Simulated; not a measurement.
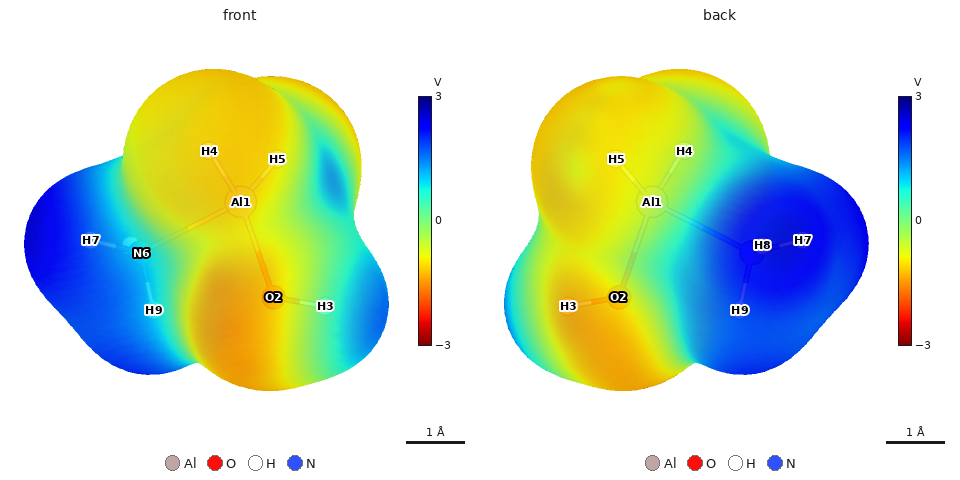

The picture shows: AlH$_{6}$NO. The molecular electrostatic potential painted on the density surface at 0.002 e/bohr³, seen from the front and from behind; red is negative and blue positive.

Computed with RKS PBE-D4/cc-pVDZ.

Input file:

```
crystal:
  periodic: [false, false, false]
  atoms:
    - { symbol: Al, position_ang: [-0.01341, -0.415368, 0.00119] }
    - { symbol: O, position_ang: [-0.170633, -0.342835, 1.770147] }
    - { symbol: H, position_ang: [-1.065201, -0.476062, 2.135165] }
    - { symbol: H, position_ang: [1.490809, -0.512659, -0.52437] }
    - { symbol: H, position_ang: [-1.340259, -0.592304, -0.88713] }
    - { symbol: "N", position_ang: [0.140804, 2.540016, 0.924573] }
    - { symbol: H, position_ang: [1.053673, 2.970803, 1.135087] }
    - { symbol: H, position_ang: [-0.563055, 3.287797, 1.006686] }
    - { symbol: H, position_ang: [-0.035329, 1.866111, 1.707951] }
basis:
  gaussian: { orbitals: cc-pVDZ }
hamiltonian:
  xc: pbe
  dispersion: d4
relax:
  f_tol: 0.03
  max_steps: 50
output:
  orbitals: {}
```

Run with:

```sh
dft run input.yaml --threads 1 --pin off --max-ram 2048MiB --backend cpu --events-out ev --progress --plain --runs-dir out
```

The fields are those of the run's last geometry, not of the input's.

Which sites attract a positive test charge, and which a negative one?

A positive charge is drawn to the negative regions and a negative charge to the positive ones. The most negative region (about −1.5 V, or −35 kcal/mol for a unit charge) lies over O2, the most positive (about +2.5 V, or +58 kcal/mol for a unit charge) over H7 and H8. O2 is a likely acceptor of a hydrogen bond.

The PBE-D4/cc-pVDZ relaxation behind this (9 atoms in its input) took 68 s of wall time on one thread of AMD EPYC 7R43 (Zen 3), with a peak memory of 0.14 GiB. The host was shared, and the program was a development build.
